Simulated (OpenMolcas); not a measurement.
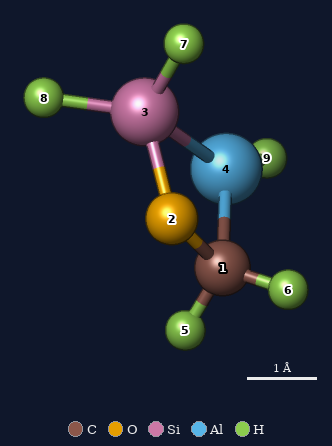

Fig. 1: The structure (ball-and-stick view, seen at a tilt; atoms are numbered from 1 in the order of the input). Sticks mark near contacts. Bond lengths as drawn: Al–C 2.00 Å, Al–H 1.59 Å, Al–Si 2.42 Å, C–H 1.10 Å, C–O 1.45 Å, H–Si 1.49 Å and O–Si 1.68 Å.

## Run report: CH$_{5}$AlOSi, single-point calculation (part 1 of 2)

- system: CH$_{5}$AlOSi, SMILES [CH2]1O[SiH2][AlH]1
- method: MP2/def2-SVP, RHF (OpenMolcas 26.06)

The geometry comes from this level: PBE0-D4/def2-TZVP.

Input file:
```
&GATEWAY
 BasLib = $CurrDir
 BasisSet
 C.def2-SVP....
 C1 -0.309900 1.022500 -0.653500 angstrom
 End of Basis
 BasisSet
 O.def2-SVP....
 O2 0.621100 -0.021300 -1.022900 angstrom
 End of Basis
 BasisSet
 Si.def2-SVP....
 Si3 0.767800 -1.223900 0.135800 angstrom
 End of Basis
 BasisSet
 Al.def2-SVP....
 Al4 -0.858800 0.279300 1.121100 angstrom
 End of Basis
 BasisSet
 H.def2-SVP....
 H5 -1.090200 1.097600 -1.420100 angstrom
 H6 0.213300 1.986000 -0.643000 angstrom
 H7 2.177700 -1.338300 0.615000 angstrom
 H8 0.422400 -2.560600 -0.433300 angstrom
 H9 -1.855100 0.712400 2.283700 angstrom
 End of Basis

&SEWARD

&SCF
 Thresholds = 1e-10 1e-07 1e-07 1e-05
 PrOrbitals = 1 2

&MBPT2
 Frozen = 12
```

Machine: 1 thread of Arm Neoverse N1, 54 GiB of memory available, shared host.

Launched with:
```bash
export MOLCAS_MEM=1860
pymolcas test.input > test.log
```

Output:
```
--- Start Module: gateway ---

                                              &GATEWAY

                       available to each process: 1.9 GB of memory, 1 thread

 Basis Set     1 Label: C.DEF2-SVP....
 Basis set is read from library:.
 basistype.tbl is not found

 Basis Set     2 Label: O.DEF2-SVP....
 Basis set is read from library:.
 basistype.tbl is not found

 Basis Set     3 Label: SI.DEF2-SVP....
 Basis set is read from library:.
 basistype.tbl is not found

 Basis Set     4 Label: AL.DEF2-SVP....
 Basis set is read from library:.
 basistype.tbl is not found

 Basis Set     5 Label: H.DEF2-SVP....
 Basis set is read from library:.
 basistype.tbl is not found

++    Symmetry information:
      ---------------------

                    Character Table for C1

                             E
                    a        1  x, y, xy, Rz, z, xz, Ry, yz, Rx, I
--

++    Basis set information:
      ----------------------

      Basis set label: C.DEF2-SVP.........

      Electronic valence basis set:
      ------------------
      Associated Effective Charge   6.000000 au
      Associated Actual Charge      6.000000 au
      Nuclear Model: Point charge

      Shell  nPrim  nBasis  Cartesian Spherical Contaminant
         s       7       3        X
         p       4       2        X
         d       1       1                 X

      Basis set label: O.DEF2-SVP.........

      Electronic valence basis set:
      ------------------
      Associated Effective Charge   8.000000 au
      Associated Actual Charge      8.000000 au
      Nuclear Model: Point charge

      Shell  nPrim  nBasis  Cartesian Spherical Contaminant
         s       7       3        X
         p       4       2        X
         d       1       1                 X

      Basis set label: SI.DEF2-SVP.........

      Electronic valence basis set:
      ------------------
      Associated Effective Charge  14.000000 au
      Associated Actual Charge     14.000000 au
      Nuclear Model: Point charge

      Shell  nPrim  nBasis  Cartesian Spherical Contaminant
         s      10       4        X
         p       7       3        X
         d       1       1                 X

      Basis set label: AL.DEF2-SVP.........

      Electronic valence basis set:
      ------------------
      Associated Effective Charge  13.000000 au
      Associated Actual Charge     13.000000 au
      Nuclear Model: Point charge

      Shell  nPrim  nBasis  Cartesian Spherical Contaminant
         s      10       4        X
         p       7       3        X
         d       1       1                 X

      Basis set label: H.DEF2-SVP.........

      Electronic valence basis set:
      ------------------
      Associated Effective Charge   1.000000 au
      Associated Actual Charge      1.000000 au
      Nuclear Model: Point charge

      Shell  nPrim  nBasis  Cartesian Spherical Contaminant
         s       4       2        X
         p       1       1        X
--

++    Molecular structure info:
      -------------------------

                    ************************************************
                    **** Cartesian Coordinates / bohr, angstrom ****
                    ************************************************

     Center  Label                x              y              z                     x              y              z
        1      C1              -0.585626       1.932245      -1.234936             -0.309900       1.022500      -0.653500
        2      O2               1.173709      -0.040251      -1.933001              0.621100      -0.021300      -1.022900
        3      SI3              1.450932      -2.312836       0.256625              0.767800      -1.223900       0.135800
        4      AL4             -1.622897       0.527801       2.118572             -0.858800       0.279300       1.121100
        5      H5              -2.060179       2.074163      -2.683600             -1.090200       1.097600      -1.420100
        6      H6               0.403079       3.752996      -1.215094              0.213300       1.986000      -0.643000
        7      H7               4.115257      -2.529020       1.162182              2.177700      -1.338300       0.615000
        8      H8               0.798220      -4.838833      -0.818818              0.422400      -2.560600      -0.433300
        9      H9              -3.505631       1.346241       4.315568             -1.855100       0.712400       2.283700

                    ***************************************
                    *    InterNuclear Distances / bohr    *
                    ***************************************

               1 C1            2 O2            3 SI3           4 AL4           5 H5            6 H6
    1 C1       0.000000
    2 O2       2.733733        0.000000
    3 SI3      4.938930        3.167957        0.000000
    4 AL4      3.780795        4.955697        4.580882        0.000000
    5 H5       2.071974        3.936011        6.341812        5.063922        0.000000
    6 H6       2.071971        3.936748        6.329160        5.061600        3.323045        0.000000
    7 H7       6.909946        4.942351        2.822303        6.571548        8.609027        7.674336
    8 H8       6.923560        4.940524        2.821927        6.579576        7.709564        8.610034
    9 H9       6.299041        7.928631        7.377762        3.006879        7.183839        7.187398

               7 H7            8 H8            9 H9
    7 H7       0.000000
    8 H8       4.501369        0.000000
    9 H9       9.112597        9.118124        0.000000

                    *******************************************
                    *    InterNuclear Distances / angstrom    *
                    *******************************************

               1 C1            2 O2            3 SI3           4 AL4           5 H5            6 H6
    1 C1       0.000000
    2 O2       1.446629        0.000000
    3 SI3      2.613569        1.676411        0.000000
    4 AL4      2.000711        2.622442        2.424099        0.000000
    5 H5       1.096441        2.082847        3.355943        2.679712        0.000000
    6 H6       1.096440        2.083237        3.349247        2.678483        1.758480        0.000000
    7 H7       3.656586        2.615379        1.493499        3.477513        4.555701        4.061084
    8 H8       3.663790        2.614413        1.493299        3.481762        4.079726        4.556234
    9 H9       3.333309        4.195651        3.904144        1.591172        3.801524        3.803407

               7 H7            8 H8            9 H9
    7 H7       0.000000
    8 H8       2.382022        0.000000
    9 H9       4.822179        4.825104        0.000000

                    **************************************
                    *    Valence Bond Angles / degree    *
                    **************************************
                          Atom centers                 Phi
                      2 O2       1 C1       5 H5       109.20
                      2 O2       1 C1       6 H6       109.23
                      5 H5       1 C1       6 H6       106.62
                      7 H7       3 SI3      8 H8       105.79
--

            Nuclear Potential Energy            199.22254341 au

--- Stop Module: gateway /rc=_RC_ALL_IS_WELL_ ---

--- Start Module: seward ---

                                              &SEWARD

                       available to each process: 1.9 GB of memory, 1 thread

               SEWARD will generate:
                  Multipole Moment integrals up to order  2
                  Kinetic Energy integrals
                  Nuclear Attraction integrals (point charge)
                  One-Electron Hamiltonian integrals
                  Velocity integrals
                  Orbital angular momentum around (  0.0943  -0.3196   0.2201 )
                  Velocity quadrupole around (  0.0943  -0.3196   0.2201 )
                  Two-Electron Repulsion integrals

                   Integrals are discarded if absolute value <: 1.00E-14
                   Integral cutoff threshold is set to       <: 1.00E-16

            Nuclear Potential Energy            199.22254341 au

      Basis set specifications :
      Symmetry species         a
      Basis functions           89

--- Stop Module: seward /rc=_RC_ALL_IS_WELL_ ---
--- Module seward spent 4 seconds ---

--- Start Module: scf ---

                                                &SCF

                       available to each process: 1.9 GB of memory, 1 thread

++    Input section:
      --------------

      Header of the integral files:

      Cartesian coordinates in angstrom:
      -----------------------------------------------------
      No.  Label        X            Y            Z
      -----------------------------------------------------
       1   C1        -0.30990000   1.02250000  -0.65350000
       2   O2         0.62110000  -0.02130000  -1.02290000
       3   SI3        0.76780000  -1.22390000   0.13580000
       4   AL4       -0.85880000   0.27930000   1.12110000
       5   H5        -1.09020000   1.09760000  -1.42010000
       6   H6         0.21330000   1.98600000  -0.64300000
       7   H7         2.17770000  -1.33830000   0.61500000
       8   H8         0.42240000  -2.56060000  -0.43330000
       9   H9        -1.85510000   0.71240000   2.28370000
      -----------------------------------------------------
      Nuclear repulsion energy =  199.22254341
--

++    Orbital specifications:
      -----------------------

      Symmetry species               1
                                     a
      Frozen orbitals                0
      Occupied orbitals             23
      Secondary orbitals            66
      Deleted orbitals               0
      Total number of orbitals      89
      Number of basis functions     89
--

      Molecular charge                           0.000

++    Optimization specifications:
      ----------------------------

      SCF Algorithm: Conventional
      Minimized density differences are used
      Number of density matrices in core                 5
      Maximum number of NDDO SCF iterations            400
      Maximum number of HF SCF iterations              400
      Threshold for SCF energy change             1.00E-10
      Threshold for density matrix                1.00E-07
      Threshold for Fock matrix                   1.00E-07
      Threshold for linear dependence             1.00E-09
      Threshold at which DIIS is turned on        1.50E-01
      Maximum depth in the DIIS procedure                5
      Maximum depth in the BFGS Hessian update          30
      Threshold at which QNR/C2DIIS is turned on  7.50E-02
      Threshold for Norm(delta) (QNR/C2DIIS)      1.00E-05
      All orbitals punched on: SCFORB
--

      Input vectors read from INPORB
      Orbital file label: *Guess orbitals

++ Convergence information
                                   SCF        iterations: Energy and convergence statistics

Iter     Tot. SCF        One-elec.       Two-elec.     Energy      Max Dij or  Max Fij      DNorm      TNorm      AccCon     Time
         Energy          Energy          Energy        Change      Delta Norm                                                in Sec.
   1  -645.760583792 -1288.557691484   443.574564287   0.00E+00    1.95E-01*   1.12E-01*    8.82E+00   1.65E+02   None         0.
   2  -646.129330146 -1291.766686123   446.414812572  -3.69E-01*   1.21E-01*   7.75E-02*    2.25E+00   1.66E+02   EDIIS        0.
   3  -646.173680101 -1293.272781222   447.876557715  -4.43E-02*   3.05E-02*   3.26E-02*    7.88E-01   1.66E+02   c2DIIS       0.
   4  -646.203987101 -1292.318801678   446.892271172  -3.03E-02*   1.69E-02*   3.50E-03*    1.76E-01   1.66E+02   QNRc2DIIS    0.
   5  -646.204630511 -1292.495273724   447.068099807  -6.43E-04*   1.24E-02*   1.71E-03*    5.29E-02   1.66E+02   QNRc2DIIS    0.
   6  -646.204747241 -1292.433922582   447.006631935  -1.17E-04*   2.00E-03*   1.02E-03*    1.55E-02   1.66E+02   QNRc2DIIS    0.
   7  -646.204760520 -1292.442480143   447.015176218  -1.33E-05*   7.36E-04*   1.24E-04*    3.66E-03   1.66E+02   QNRc2DIIS    0.
   8  -646.204761424 -1292.447165962   447.019861132  -9.04E-07*   3.37E-04*   5.03E-05*    1.22E-03   1.66E+02   QNRc2DIIS    0.
   9  -646.204761528 -1292.444906896   447.017601963  -1.04E-07*   6.76E-05*   1.11E-05*    3.52E-04   1.66E+02   QNRc2DIIS    0.
  10  -646.204761534 -1292.444922065   447.017617126  -5.98E-09*   2.93E-05*   5.67E-06*    1.60E-04   1.66E+02   QNRc2DIIS    0.
  11  -646.204761535 -1292.444988171   447.017683231  -1.11E-09*   6.98E-06    9.04E-07*    5.40E-05   1.66E+02   QNRc2DIIS    0.
  12  -646.204761535 -1292.445004852   447.017699911  -6.08E-11    2.37E-06    2.60E-07*    2.93E-05   1.66E+02   QNRc2DIIS    0.
  13  -646.204761535 -1292.445001614   447.017696674  -6.48E-12    2.98E-07    4.58E-08     3.65E-05   1.66E+02   QNRc2DIIS    0.

       Convergence after  13 Iterations
--

 *****************************************************************************************************************************
 *                                             SCF/KS-DFT Program, Final results                                             *
 *                                                       Final Results                                                       *
 *****************************************************************************************************************************

::    Total SCF energy                               -646.2047615351
      One-electron energy                           -1292.4450016142
      Two-electron energy                             447.0176966738
      Nuclear repulsion energy                        199.2225434054
      Kinetic energy (interpolated)                   645.7165239583
      Virial theorem                                    1.0007561175
      Total spin, S(S+1)                                0.0000000000
      Total spin, S                                     0.0000000000
      Max non-diagonal density matrix element           0.0000001731
      Max non-diagonal Fock matrix element              0.0000000146

      All orbitals with orbital energies smaller than  E(LUMO)+0.5 are printed

++    Molecular orbitals:
      -------------------

      Title: SCF orbitals

      Molecular orbitals for symmetry species 1: a
```

The OpenMolcas run behind this (9 atoms in its input) took 11 s (wall time) on one thread of Arm Neoverse N1. The machine was shared with other jobs, which can slow a run.
